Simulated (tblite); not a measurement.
# C3H8ClOSi: geometry relaxation (part 1 of 2)

- system: C3H8ClOSi, multiplicity 2
- method: GFN2-xTB geometry optimisation, gas phase (tblite 0.8.0)

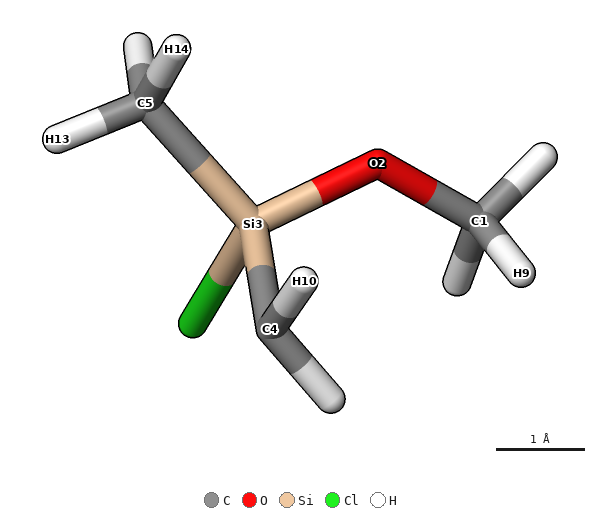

**Figure 1.** The starting structure (stick view, seen at a tilt; atoms are numbered from 1 in the order of the input).

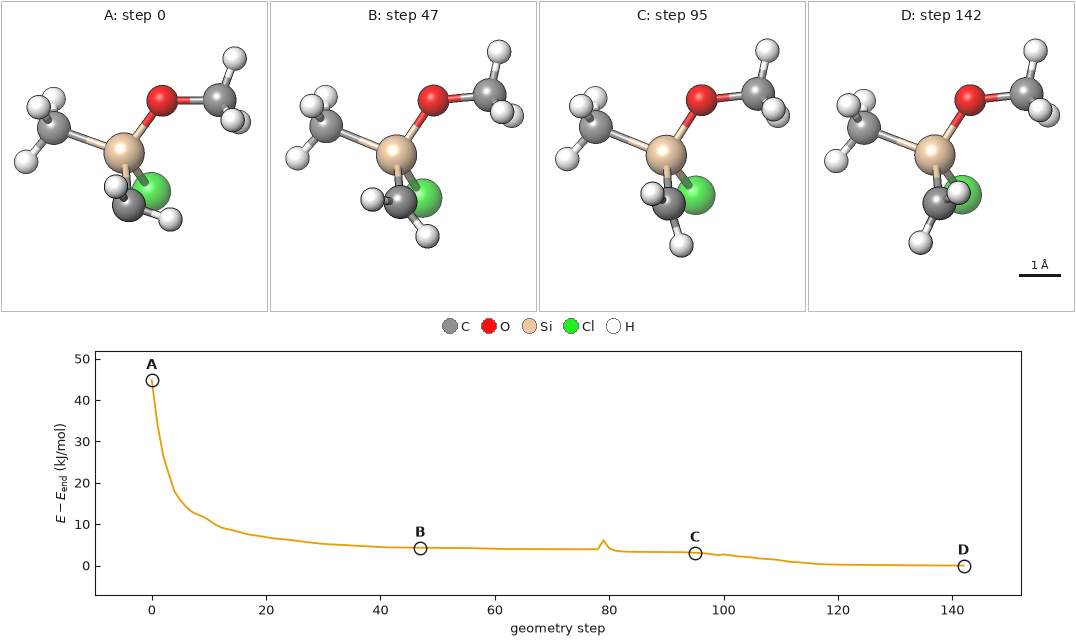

**Figure 2.** Frames of the relaxation (ball-and-stick view, seen at a tilt) above the curves, on which the letters mark them (steps are counted from 0).

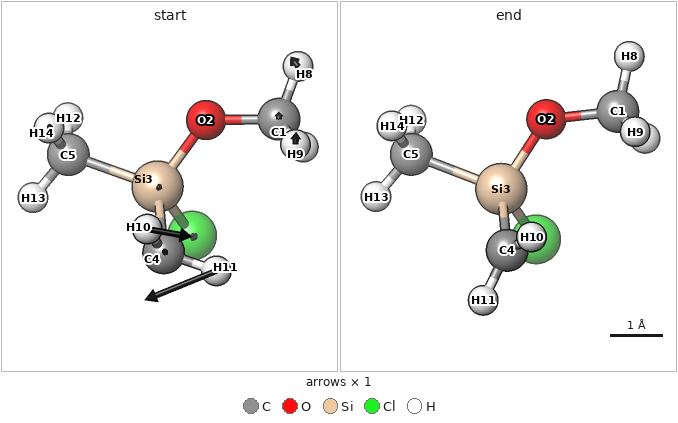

**Figure 3.** Before (left) and after (right) the relaxation, at one scale (ball-and-stick view, seen at a tilt). The black arrows give the displacements, at true length. Over 142 geometry steps the energy falls by 44.8 kJ/mol. Largest force component: 1.4 eV/Å at the start, 0.009 eV/Å at the end. H11 moves most after the best rigid fit: 1.51 Å. Largest moves by element: H 1.51 Å, C 0.15 Å, Cl 0.15 Å, Si 0.11 Å, O 0.06 Å. Among the contacts that change: Si3–C4 1.898 → 1.852 Å, Si3–Cl6 2.088 → 2.050 Å, Si3–C5 1.863 → 1.899 Å, C5–H14 1.118 → 1.084 Å. Among the angles that change: Si3–C4–H10 108.9° → 122.3°, Si3–C4–H11 109.8° → 122.9°, O2–Si3–C5 107.8° → 103.0°. (Atoms are counted from 1 in the order of the input.)

The input that produced these results follows, with the program's output.

## Input
```
{"job": {"kind": "relax", "xc": "GFN2-xTB", "basis": "xTB"}, "charge": 0, "multiplicity": 2}
C      2.279900     0.175900     0.457400
O      1.101200    -0.590300     0.282800
Si    -0.426500    -0.040400     0.256000
C     -0.715300     1.133500    -1.207000
C     -1.563200    -1.516500     0.274900
Cl    -0.783700     1.078000     1.982300
H      2.182600     0.865400     1.320000
H      3.135300    -0.475700     0.630800
H      2.481100     0.786800    -0.435400
H     -0.518000     0.598400    -2.131500
H     -0.056800     1.990900    -1.125500
H     -1.365900    -2.139300     1.149200
H     -2.627600    -1.204200     0.303300
H     -1.384100    -2.128000    -0.643900
```

The first line tells a small driver script what to run in tblite; the rest is the geometry in Å.

Launched with:
```bash
OMP_NUM_THREADS=1 python <driver script> task.json out
```

## Output
```
step      E/eV     max force
  0    -566.51779    1.783
  1    -566.62843    1.326
  2    -566.70670    0.807
  3    -566.75381    0.689
  4    -566.79725    0.541
  5    -566.81830    0.429
  6    -566.83493    0.497
  7    -566.84746    0.348
  8    -566.85427    0.246
  9    -566.85988    0.280
 10    -566.86848    0.304
 11    -566.87823    0.344
 12    -566.88605    0.243
 13    -566.89025    0.142
 14    -566.89313    0.143
 15    -566.89690    0.213
 16    -566.90112    0.237
 17    -566.90431    0.156
 18    -566.90643    0.171
 19    -566.90847    0.152
 20    -566.91094    0.176
 21    -566.91360    0.154
 22    -566.91495    0.105
 23    -566.91616    0.085
 24    -566.91764    0.153
 25    -566.91953    0.185
 26    -566.92144    0.152
 27    -566.92320    0.105
 28    -566.92484    0.095
 29    -566.92643    0.116
 30    -566.92783    0.124
 31    -566.92879    0.097
 32    -566.92945    0.067
 33    -566.93014    0.099
 34    -566.93101    0.107
 35    -566.93196    0.098
 36    -566.93276    0.088
 37    -566.93342    0.071
 38    -566.93412    0.106
 39    -566.93499    0.121
 40    -566.93588    0.093
 41    -566.93646    0.057
 42    -566.93673    0.032
 43    -566.93688    0.036
 44    -566.93703    0.040
 45    -566.93719    0.037
 46    -566.93733    0.033
 47    -566.93744    0.030
 48    -566.93756    0.030
 49    -566.93772    0.037
 50    -566.93789    0.034
 51    -566.93802    0.025
 52    -566.93810    0.029
 53    -566.93818    0.029
 54    -566.93828    0.028
 55    -566.93844    0.033
 56    -566.93863    0.039
 57    -566.93890    0.040
 58    -566.93926    0.060
 59    -566.93973    0.078
 60    -566.94021    0.069
 61    -566.94056    0.036
 62    -566.94073    0.028
 63    -566.94083    0.025
 64    -566.94088    0.015
 65    -566.94091    0.012
 66    -566.94094    0.012
 67    -566.94097    0.012
 68    -566.94100    0.015
 69    -566.94104    0.019
 70    -566.94110    0.018
 71    -566.94116    0.020
 72    -566.94121    0.017
 73    -566.94123    0.014
 74    -566.94126    0.013
 75    -566.94130    0.016
 76    -566.94136    0.023
 77    -566.94142    0.020
 78    -566.94144    0.009
 79    -566.91850    0.936
 80    -566.93914    0.410
 81    -566.94482    0.282
 82    -566.94650    0.171
 83    -566.94738    0.114
 84    -566.94771    0.083
 85    -566.94790    0.031
 86    -566.94796    0.020
 87    -566.94800    0.024
 88    -566.94805    0.027
 89    -566.94812    0.026
 90    -566.94820    0.031
 91    -566.94834    0.047
 92    -566.94857    0.064
 93    -566.94891    0.070
 94    -566.94936    0.056
 95    -566.94993    0.069
 96    -566.95073    0.080
 97    -566.95197    0.144
 98    -566.95381    0.195
 99    -566.95582    0.157
100    -566.95439    0.286
101    -566.95597    0.311
102    -566.95838    0.081
103    -566.95953    0.095
104    -566.96069    0.210
105    -566.96187    0.102
106    -566.96386    0.050
107    -566.96524    0.130
108    -566.96591    0.062
109    -566.96712    0.085
110    -566.96904    0.200
111    -566.97148    0.098
112    -566.97318    0.075
113    -566.97388    0.176
114    -566.97526    0.072
115    -566.97610    0.068
116    -566.97812    0.072
117    -566.97880    0.065
118    -566.97925    0.050
119    -566.97959    0.058
120    -566.97991    0.040
121    -566.98013    0.043
122    -566.98029    0.031
123    -566.98039    0.024
124    -566.98050    0.025
125    -566.98058    0.024
126    -566.98064    0.020
127    -566.98069    0.022
128    -566.98079    0.033
129    -566.98096    0.052
130    -566.98119    0.057
131    -566.98141    0.040
132    -566.98155    0.029
133    -566.98165    0.029
134    -566.98175    0.035
135    -566.98186    0.045
136    -566.98198    0.029
137    -566.98204    0.020
138    -566.98207    0.015
139    -566.98210    0.014
140    -566.98213    0.015
141    -566.98216    0.013
142    -566.98218    0.010
```

## Trajectory as extended XYZ (Å, eV, eV/Å), 15 of the 143 frames kept, from step=0 to step=142
```
14
Properties=species:S:1:pos:R:3:forces:R:3 step=0 energy=-566.51779
C     2.2799    0.1759    0.4574   -0.2100   0.4380   0.1530
O     1.1012   -0.5903    0.2828    0.7320   0.2160   0.1080
Si   -0.4265   -0.0404    0.2560   -0.7130   1.2000   0.3490
C    -0.7153    1.1335   -1.2070    1.4010  -0.9750   0.5150
C    -1.5632   -1.5165    0.2749   -0.4500  -0.7880  -0.5890
Cl   -0.7837    1.0780    1.9823    0.1930  -0.2550  -0.4050
H     2.1826    0.8654    1.3200   -0.0530  -0.3470  -0.3430
H     3.1353   -0.4757    0.6308   -0.1900  -0.1960  -0.0270
H     2.4811    0.7868   -0.4354   -0.1010  -0.1950   0.1470
H    -0.5180    0.5984   -2.1315   -0.4890   0.3560  -0.2200
H    -0.0568    1.9909   -1.1255   -0.4440   0.3770  -0.2260
H    -1.3659   -2.1393    1.1492   -0.1330   0.0120  -0.2350
H    -2.6276   -1.2042    0.3033    0.8110  -0.2610  -0.0950
H    -1.3841   -2.1280   -0.6439   -0.3540   0.4180   0.8680
14
Properties=species:S:1:pos:R:3:forces:R:3 step=10 energy=-566.86848
C     2.2763    0.1792    0.4779   -0.0340  -0.1690   0.0210
O     1.1208   -0.6121    0.3681   -0.2050   0.1830   0.0670
Si   -0.4136   -0.0186    0.2839    0.1230  -0.1850   0.1110
C    -0.4680    1.0734   -1.2214   -0.0840   0.0040   0.0470
C    -1.5545   -1.5417    0.2762    0.1940   0.2290   0.0500
Cl   -0.7617    1.0925    1.9792    0.0350  -0.0680  -0.2420
H     2.1938    0.8671    1.3201    0.0330  -0.0130   0.0640
H     3.1016   -0.5104    0.6330    0.1570   0.0360   0.0480
H     2.4550    0.7660   -0.4278   -0.0840  -0.0980  -0.0100
H    -0.6564    0.6702   -2.2002   -0.0610   0.0670  -0.0080
H    -0.1805    2.1107   -1.1923   -0.0870   0.0020  -0.0320
H    -1.3855   -2.1832    1.1376    0.0220   0.0680  -0.0440
H    -2.5916   -1.2247    0.2941   -0.0050  -0.0150  -0.0130
H    -1.3965   -2.1340   -0.6151   -0.0040  -0.0400  -0.0570
14
Properties=species:S:1:pos:R:3:forces:R:3 step=20 energy=-566.91094
C     2.2951    0.1400    0.5181   -0.0280  -0.0990  -0.0100
O     1.1293   -0.6415    0.4602   -0.1080   0.1360  -0.0230
Si   -0.3767   -0.0202    0.2616    0.1100  -0.1370   0.0050
C    -0.4839    1.0753   -1.2385   -0.0190   0.0140   0.0110
C    -1.5194   -1.5288    0.2523    0.0810   0.1190   0.0420
Cl   -0.7670    1.1434    1.8947   -0.0220   0.0480  -0.0220
H     2.2425    0.8453    1.3504    0.0060   0.0240  -0.0390
H     3.1440   -0.5256    0.6640   -0.0030  -0.0580   0.0010
H     2.4177    0.6882   -0.4186    0.0750   0.0480   0.0540
H    -0.7683    0.7142   -2.2109   -0.0230  -0.0100   0.0270
H    -0.2989    2.1352   -1.1876   -0.0350  -0.0040  -0.0060
H    -1.3395   -2.1483    1.1249   -0.0220  -0.0460  -0.0230
H    -2.5529   -1.2055    0.2748   -0.0670  -0.0070   0.0180
H    -1.3830   -2.1372   -0.6319    0.0570  -0.0270  -0.0330
14
Properties=species:S:1:pos:R:3:forces:R:3 step=30 energy=-566.92783
C     2.3310    0.1112    0.5402   -0.0200  -0.0360  -0.0030
O     1.1303   -0.6113    0.4664   -0.0250   0.0750  -0.0040
Si   -0.3705   -0.0016    0.2599    0.0440  -0.0370  -0.0530
C    -0.5327    1.0815   -1.2421   -0.0330  -0.0100   0.0050
C    -1.4938   -1.5236    0.2483    0.0200   0.0330  -0.0070
Cl   -0.8012    1.2349    1.8220   -0.0030   0.0300   0.1200
H     2.3043    0.8229    1.3705    0.0060  -0.0480  -0.0420
H     3.1358   -0.6071    0.6954    0.0050   0.0220   0.0190
H     2.5061    0.6594   -0.3901    0.0030  -0.0250   0.0550
H    -0.8682    0.7122   -2.1937   -0.0020   0.0070  -0.0310
H    -0.4114    2.1498   -1.1836   -0.0110   0.0050  -0.0470
H    -1.3267   -2.1661    1.1073    0.0310   0.0220  -0.0180
H    -2.5342   -1.2160    0.2605   -0.0070  -0.0180  -0.0090
H    -1.3296   -2.1116   -0.6477   -0.0070  -0.0200   0.0140
14
Properties=species:S:1:pos:R:3:forces:R:3 step=41 energy=-566.93646
C     2.3468    0.0878    0.5604    0.0040  -0.0080  -0.0100
O     1.1161   -0.5727    0.4539    0.0260   0.0040  -0.0250
Si   -0.3815    0.0383    0.2545   -0.0050   0.0160  -0.0430
C    -0.5985    1.0986   -1.2586    0.0180   0.0070  -0.0110
C    -1.4722   -1.5076    0.2380   -0.0010  -0.0140   0.0030
Cl   -0.7963    1.2440    1.8504   -0.0030   0.0080   0.0120
H     2.3396    0.7975    1.3926   -0.0150  -0.0420  -0.0350
H     3.1124   -0.6702    0.7303   -0.0110   0.0200   0.0290
H     2.5761    0.6270   -0.3627   -0.0190  -0.0020   0.0280
H    -0.9245    0.6997   -2.2031   -0.0020  -0.0050   0.0250
H    -0.4864    2.1696   -1.2397   -0.0150  -0.0070   0.0050
H    -1.2782   -2.1388    1.0997   -0.0100   0.0010  -0.0010
H    -2.5237   -1.2373    0.2501    0.0340  -0.0070   0.0000
H    -1.2907   -2.1011   -0.6524   -0.0030   0.0280   0.0240
```

Timing: the GFN2-xTB geometry optimisation behind this (14 atoms in its input) took 0.43 s of wall time on one thread of Arm Neoverse V2. The host was shared with other jobs.
